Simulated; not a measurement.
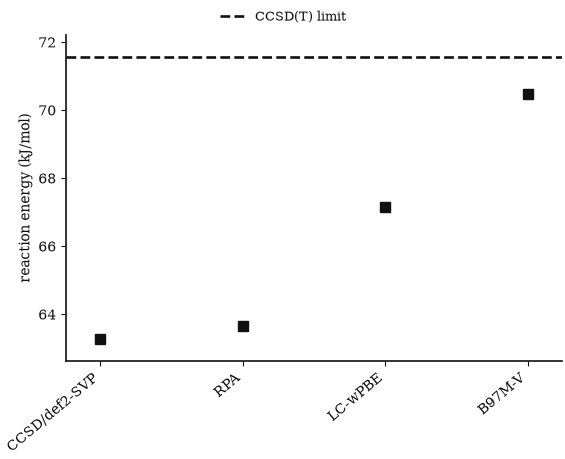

Electronic reaction energy of C₂H₆FIn (C[CH2][InH][F]) + H₂ ([H][H]) → C₂H₇In (C[CH2][InH2]) + HF (F) (SMILES in brackets) at several levels (functionals in def2-TZVPP unless a basis is named), isolated molecules at PBE0-D4 triple-zeta geometries, minima by their frequencies, no zero-point or thermal terms. The line is frozen-core CCSD(T) at the basis limit (MP2 extrapolated from triple and quadruple zeta, plus CCSD(T) less MP2 in a smaller set). RPA holds a correlation term that converges slowly with the basis, so part of the distance to the limit is basis error. No dispersion term is added to LC-wPBE. The distance of CCSD/def2-SVP to the limit includes basis error. Core potentials past Kr. The limit lies 9.0 kJ/mol from CCSD(T)/def2-TZVPP, so the line itself is uncertain by a part of that.

Question: What do zero-point energy and temperature add?

Answer: Zero-point change 7.1 kJ/mol; at 298.15 K and 1 bar the CCSD(T) limit plus thermal terms gives an enthalpy of reaction of 76.9 and a free energy of 72.5 kJ/mol (harmonic PBE0-D4 modes, ideal gas).

Question: Give the values.

Answer:
| level | kJ/mol | less CCSD(T) limit |
| --- | --- | --- |
| CCSD/def2-SVP | 63.3 | −8.3 |
| RPA | 63.7 | −7.9 |
| LC-wPBE | 67.2 | −4.4 |
| B97M-V | 70.5 | −1.1 |
| CCSD(T) limit | 71.5 | 0.0 |

Caveats: outer-core shells are correlated without core-valence functions, which makes the correlated values less sure; spin-orbit coupling is left out, and with In it can shift these values; one conformer of each flexible molecule.
